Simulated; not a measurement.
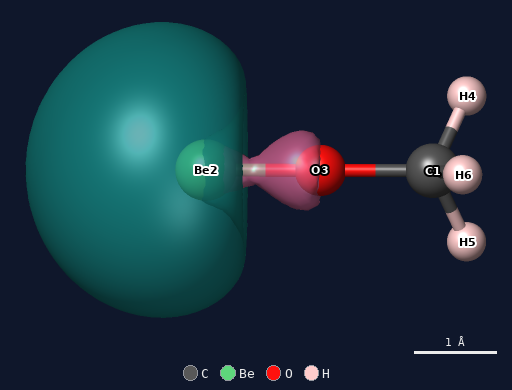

The picture shows: CH$_{3}$BeO (doublet). The HOMO (α) at ±0.1 Å⁻³ᐟ² (teal and pink are the two phases), seen across its widest extent.

Geometry: PBE0-D3(BJ)/def2-SVP.

Level of theory: isolated molecule in a Gaussian basis; Kohn-Sham density functional theory, functional PBE0.

```xyz
6

C    -1.0411    1.0455   -0.3437
Be   -2.6541   -1.1999   -0.1011
O    -1.8401   -0.0666   -0.2234
H    -1.4958    1.7903   -1.0202
H    -0.0497    0.7806   -0.7510
H    -0.8848    1.5305    0.6358
```

### Where does this orbital lie, and at what energy?

It lies mainly on Be2 (about 95 %). Its energy is −5.74 eV.

The run behind this (6 atoms in its input) took 8.7 s of wall time on one thread of Intel Xeon at 2.5 GHz (Skylake/Cascade Lake). The host was shared, and the program was a development build.
